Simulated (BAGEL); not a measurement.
# doublet C2H6AlS: levels of theory compared

Wanted: a comparison of 4 runs (UHF/STO-3G, UHF/3-21G, ROHF/6-31G*, ROHF/cc-pVDZ) of doublet C2H6AlS. 

The results are computed with BAGEL 1.2.2.

**1. The molecule**

The species is C2H6AlS (10 atoms), meant as a doublet with charge 0. As SMILES of the parent species, `C[C]([AlH3-])=S`. Geometry: a GFN2-xTB relaxation, a rough one for these elements and not checked as a minimum. That shape belongs to the parent species and isn't relaxed for this state.

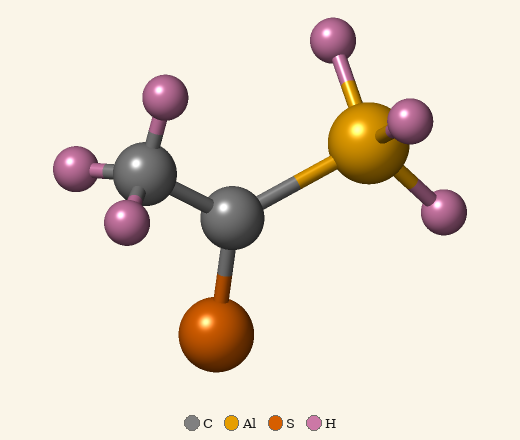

Viewed from a chosen angle; carbon grey, aluminium amber, sulfur orange, hydrogen pink.

**2. The energy at UHF/STO-3G (density fitting with qzvpp-jkfit) (run 1)**

Input file input.json:

```json
{ "bagel": [

{
  "title": "molecule",
  "basis": "sto-3g",
  "df_basis": "qzvpp-jkfit",
  "angstrom": "true",
  "geometry": [
    { "atom": "C", "xyz": [      -0.351600,       1.355410,      -0.614240 ] },
    { "atom": "C", "xyz": [      -0.559810,      -0.103870,      -0.325830 ] },
    { "atom": "Al", "xyz": [       0.712510,      -1.256230,       0.810220 ] },
    { "atom": "S", "xyz": [      -1.917030,      -0.792930,      -0.957170 ] },
    { "atom": "H", "xyz": [      -0.275800,       1.525900,      -1.690860 ] },
    { "atom": "H", "xyz": [      -1.192610,       1.946390,      -0.243400 ] },
    { "atom": "H", "xyz": [       0.566800,       1.694100,      -0.131870 ] },
    { "atom": "H", "xyz": [       0.183280,      -2.752920,       0.910240 ] },
    { "atom": "H", "xyz": [       0.723880,      -0.482440,       2.223140 ] },
    { "atom": "H", "xyz": [       2.110370,      -1.133420,       0.019790 ] }
  ]
},

{ "title": "uhf", "nopen": 1 },

{ "title": "print", "file": "orbitals.molden", "orbitals": "true" }

]}
```

On the command line:

```
$ BAGEL_NUM_THREADS=1 BAGEL input.json > input.out
```

Output:

```text
* using 1 threads per process

  ===============================================================
  ===============================================================

  *** Geometry ***

  { "atom" : "C", "xyz" : [     -0.664428,      2.561354,     -1.160745 ] },
  { "atom" : "C", "xyz" : [     -1.057888,     -0.196286,     -0.615729 ] },
  { "atom" : "Al", "xyz" : [      1.346449,     -2.373931,      1.531094 ] },
  { "atom" : "S", "xyz" : [     -3.622662,     -1.498421,     -1.808789 ] },
  { "atom" : "H", "xyz" : [     -0.521186,      2.883533,     -3.195262 ] },
  { "atom" : "H", "xyz" : [     -2.253706,      3.678144,     -0.459959 ] },
  { "atom" : "H", "xyz" : [      1.071097,      3.201385,     -0.249198 ] },
  { "atom" : "H", "xyz" : [      0.346349,     -5.202265,      1.720104 ] },
  { "atom" : "H", "xyz" : [      1.367935,     -0.911679,      4.201126 ] },
  { "atom" : "H", "xyz" : [      3.988021,     -2.141853,      0.037398 ] },

  Number of auxiliary basis functions:      514

  Since a DF basis is specified, we compute 2- and 3-index integrals:
    o Being stored without compression. Storage requirement is 0.005 GB

  Number of basis functions:       34
  Number of electrons      :       47

    * METHOD: MOLECULE                             0.33

  *** Open-shell HF ***

  === Nuclear Repulsion ===
   184.8519178154

      * DIIS with orbital gradients will be used.

  === UHF iteration (sto-3g) ===
      0       -710.24206639          0.03163256           0.08
      1       -710.29384282          0.02925165           0.08
      2       -710.32310517          0.02154023           0.08
      3       -710.36731660          0.00326598           0.08
      4       -710.37349627          0.00166306           0.08
      5       -710.37569491          0.00053388           0.08
      6       -710.37596339          0.00026489           0.08
      7       -710.37608536          0.00012961           0.08
      8       -710.37615396          0.00005265           0.08
      9       -710.37617221          0.00003858           0.08
     10       -710.37618990          0.00002430           0.08
     11       -710.37620548          0.00001616           0.08
     12       -710.37621079          0.00000832           0.08
     13       -710.37621246          0.00000364           0.08
     14       -710.37621244          0.00000234           0.08
     15       -710.37621252          0.00000091           0.08
     16       -710.37621251          0.00000077           0.08
     17       -710.37621252          0.00000055           0.08
     18       -710.37621252          0.00000047           0.08
     19       -710.37621252          0.00000029           0.08
     20       -710.37621252          0.00000008           0.08
     21       -710.37621252          0.00000005           0.08
     22       -710.37621252          0.00000003           0.08
     23       -710.37621252          0.00000001           0.08
     24       -710.37621252          0.00000001           0.08
     25       -710.37621252          0.00000001           0.08
    * SCF iteration converged.

    * S^2 (UHF) is 0.7841

    * Permanent dipole moment:
           (    1.931980,    -1.362568,     1.596734) a.u.

    * METHOD: UHF                                  2.15

    * METHOD: PRINT                                0.01

  ===============================================================
```

Wall time 2.6 s (1 thread of Arm Neoverse N1, shared host); peak memory 0.082 GiB.

**3. A single-point energy at UHF/3-21G (density fitting with qzvpp-jkfit) (run 2)**

Input file job.json:

```json
{ "bagel" : [

{
  "title" : "molecule",
  "basis" : "3-21g",
  "df_basis" : "qzvpp-jkfit",
  "angstrom" : true,
  "geometry" : [
    { "atom" : "C", "xyz" : [      -0.351600,       1.355410,      -0.614240 ] },
    { "atom" : "C", "xyz" : [      -0.559810,      -0.103870,      -0.325830 ] },
    { "atom" : "Al", "xyz" : [       0.712510,      -1.256230,       0.810220 ] },
    { "atom" : "S", "xyz" : [      -1.917030,      -0.792930,      -0.957170 ] },
    { "atom" : "H", "xyz" : [      -0.275800,       1.525900,      -1.690860 ] },
    { "atom" : "H", "xyz" : [      -1.192610,       1.946390,      -0.243400 ] },
    { "atom" : "H", "xyz" : [       0.566800,       1.694100,      -0.131870 ] },
    { "atom" : "H", "xyz" : [       0.183280,      -2.752920,       0.910240 ] },
    { "atom" : "H", "xyz" : [       0.723880,      -0.482440,       2.223140 ] },
    { "atom" : "H", "xyz" : [       2.110370,      -1.133420,       0.019790 ] }
  ]
},

{ "title" : "uhf", "nopen" : 1 },

{ "title" : "print", "file" : "orbitals.molden", "orbitals" : true }

]}
```

On the command line:

```
$ BAGEL_NUM_THREADS=1 BAGEL job.json > job.out
```

Output:

```text
* using 1 threads per process

  ===============================================================
  ===============================================================

  *** Geometry ***

  { "atom" : "C", "xyz" : [     -0.664428,      2.561354,     -1.160745 ] },
  { "atom" : "C", "xyz" : [     -1.057888,     -0.196286,     -0.615729 ] },
  { "atom" : "Al", "xyz" : [      1.346449,     -2.373931,      1.531094 ] },
  { "atom" : "S", "xyz" : [     -3.622662,     -1.498421,     -1.808789 ] },
  { "atom" : "H", "xyz" : [     -0.521186,      2.883533,     -3.195262 ] },
  { "atom" : "H", "xyz" : [     -2.253706,      3.678144,     -0.459959 ] },
  { "atom" : "H", "xyz" : [      1.071097,      3.201385,     -0.249198 ] },
  { "atom" : "H", "xyz" : [      0.346349,     -5.202265,      1.720104 ] },
  { "atom" : "H", "xyz" : [      1.367935,     -0.911679,      4.201126 ] },
  { "atom" : "H", "xyz" : [      3.988021,     -2.141853,      0.037398 ] },

  Number of auxiliary basis functions:      514

  Since a DF basis is specified, we compute 2- and 3-index integrals:
    o Being stored without compression. Storage requirement is 0.013 GB

  Number of basis functions:       56
  Number of electrons      :       47

    * METHOD: MOLECULE                             0.34

  *** Open-shell HF ***

  === Nuclear Repulsion ===
   184.8519178154

      * DIIS with orbital gradients will be used.

  === UHF iteration (3-21g) ===
      0       -714.76169479          0.02218187           0.14
      1       -714.81845650          0.00756291           0.15
      2       -714.82670787          0.00380086           0.14
      3       -714.82959306          0.00248469           0.13
      4       -714.83212665          0.00133356           0.13
      5       -714.83343478          0.00083419           0.13
      6       -714.83422699          0.00024120           0.13
      7       -714.83430836          0.00014541           0.13
      8       -714.83436818          0.00005160           0.13
      9       -714.83438043          0.00001975           0.13
     10       -714.83438575          0.00001072           0.13
     11       -714.83438758          0.00000728           0.13
     12       -714.83438890          0.00000645           0.13
     13       -714.83439000          0.00000288           0.14
     14       -714.83439019          0.00000144           0.13
     15       -714.83439020          0.00000078           0.13
     16       -714.83439020          0.00000046           0.14
     17       -714.83439020          0.00000031           0.13
     18       -714.83439021          0.00000020           0.13
     19       -714.83439021          0.00000016           0.13
     20       -714.83439021          0.00000011           0.13
     21       -714.83439021          0.00000009           0.13
     22       -714.83439021          0.00000007           0.13
     23       -714.83439021          0.00000004           0.13
     24       -714.83439021          0.00000002           0.13
     25       -714.83439021          0.00000001           0.14
     26       -714.83439021          0.00000001           0.13
    * SCF iteration converged.

    * S^2 (UHF) is 0.7724

    * Permanent dipole moment:
           (    1.707254,    -1.728272,     1.562823) a.u.

    * METHOD: UHF                                  3.84

    * METHOD: PRINT                                0.01

  ===============================================================
```

Wall time 4.5 s (1 thread of Arm Neoverse N1, shared host); peak memory 0.093 GiB.

Run 3 isn't shown in full; the table further down has it.

**4. A single-point energy at ROHF/cc-pVDZ (density fitting with qzvpp-jkfit) (run 4)**

Input file input.json:

```json
{ "bagel" : [

{
  "title" : "molecule",
  "basis" : "cc-pvdz.json",
  "df_basis" : "qzvpp-jkfit",
  "angstrom" : true,
  "geometry" : [
    { "atom" : "C", "xyz" : [   -0.351600,    1.355410,   -0.614240 ] },
    { "atom" : "C", "xyz" : [   -0.559810,   -0.103870,   -0.325830 ] },
    { "atom" : "Al", "xyz" : [    0.712510,   -1.256230,    0.810220 ] },
    { "atom" : "S", "xyz" : [   -1.917030,   -0.792930,   -0.957170 ] },
    { "atom" : "H", "xyz" : [   -0.275800,    1.525900,   -1.690860 ] },
    { "atom" : "H", "xyz" : [   -1.192610,    1.946390,   -0.243400 ] },
    { "atom" : "H", "xyz" : [    0.566800,    1.694100,   -0.131870 ] },
    { "atom" : "H", "xyz" : [    0.183280,   -2.752920,    0.910240 ] },
    { "atom" : "H", "xyz" : [    0.723880,   -0.482440,    2.223140 ] },
    { "atom" : "H", "xyz" : [    2.110370,   -1.133420,    0.019790 ] }
  ]
},
{
  "title" : "rohf",
  "nopen" : 1
},
{
  "title" : "print",
  "file" : "orbitals.molden",
  "orbitals" : true
}

]}
```

The basis set cc-pVDZ is read from a file made from the Basis Set Exchange's data (not shown).

On the command line:

```
$ BAGEL_NUM_THREADS=1 BAGEL input.json > input.out
```

Output:

```text
* using 1 threads per process

  ===============================================================
  ===============================================================

  *** Geometry ***

  { "atom" : "C", "xyz" : [     -0.664428,      2.561354,     -1.160745 ] },
  { "atom" : "C", "xyz" : [     -1.057888,     -0.196286,     -0.615729 ] },
  { "atom" : "Al", "xyz" : [      1.346449,     -2.373931,      1.531094 ] },
  { "atom" : "S", "xyz" : [     -3.622662,     -1.498421,     -1.808789 ] },
  { "atom" : "H", "xyz" : [     -0.521186,      2.883533,     -3.195262 ] },
  { "atom" : "H", "xyz" : [     -2.253706,      3.678144,     -0.459959 ] },
  { "atom" : "H", "xyz" : [      1.071097,      3.201385,     -0.249198 ] },
  { "atom" : "H", "xyz" : [      0.346349,     -5.202265,      1.720104 ] },
  { "atom" : "H", "xyz" : [      1.367935,     -0.911679,      4.201126 ] },
  { "atom" : "H", "xyz" : [      3.988021,     -2.141853,      0.037398 ] },

  Number of auxiliary basis functions:      514

  Since a DF basis is specified, we compute 2- and 3-index integrals:
    o Being stored without compression. Storage requirement is 0.036 GB

  Number of basis functions:       94
  Number of electrons      :       47

    * METHOD: MOLECULE                             0.48

  *** Open-shell HF ***

  === Nuclear Repulsion ===
   184.8519178154

      * DIIS with orbital gradients will be used.

  === ROHF iteration (cc-pvdz.json) ===
      0       -718.45124481          0.02103319           0.26
      1       -718.54494792          0.01052290           0.26
      2       -718.56186948          0.00792095           0.26
      3       -718.57440177          0.00187846           0.26
      4       -718.57717771          0.00129291           0.26
      5       -718.57891223          0.00071548           0.26
      6       -718.57996303          0.00019702           0.26
      7       -718.58017496          0.00009705           0.26
      8       -718.58020494          0.00005494           0.26
      9       -718.58020828          0.00002564           0.26
     10       -718.58021335          0.00001017           0.26
     11       -718.58021531          0.00000465           0.26
     12       -718.58021541          0.00000207           0.26
     13       -718.58021543          0.00000081           0.26
     14       -718.58021538          0.00000042           0.26
     15       -718.58021537          0.00000022           0.26
     16       -718.58021536          0.00000014           0.26
     17       -718.58021536          0.00000008           0.26
     18       -718.58021537          0.00000005           0.26
     19       -718.58021538          0.00000003           0.26
     20       -718.58021538          0.00000002           0.26
     21       -718.58021538          0.00000001           0.26
     22       -718.58021538          0.00000001           0.26
    * SCF iteration converged.

    * S^2 (ROHF) is 0.7500

    * Permanent dipole moment:
           (    1.731819,    -1.607676,     1.543458) a.u.

    * METHOD: ROHF                                 6.28

    * METHOD: PRINT                                0.04

  ===============================================================
```

Wall time 7.2 s (1 thread of Arm Neoverse N1, shared host); peak memory 0.14 GiB.

**5. All runs side by side**

```tsv
run	level	energy (Eh)	dipole moment (D)	⟨S²⟩	wall time
1	UHF/STO-3G (density fitting with qzvpp-jkfit)	-710.376213	7.25	0.784	2.6 s
2	UHF/3-21G (density fitting with qzvpp-jkfit)	-714.834390	7.34	0.772	4.5 s
3	ROHF/6-31G* (density fitting with qzvpp-jkfit, spherical functions)	-718.538365	7.25	0.750	5.7 s
4	ROHF/cc-pVDZ (density fitting with qzvpp-jkfit)	-718.580215	7.17	0.750	7.2 s
```

**6. Summary of results**

| quantity | value |
| --- | --- |
| run 4: total energy | -718.58022 Eh |
| run 4: dipole moment | 7.17 D |
| run 4: ⟨S²⟩ | 0.750 |

What this shows: The dipole moment (its size) runs from 7.17 D (ROHF/cc-pVDZ) to 7.34 D (UHF/3-21G). The two ends differ in method and basis. In run 1 the basis is minimal, so the values are rough. All runs together took 20 s, the longest 7.2 s.
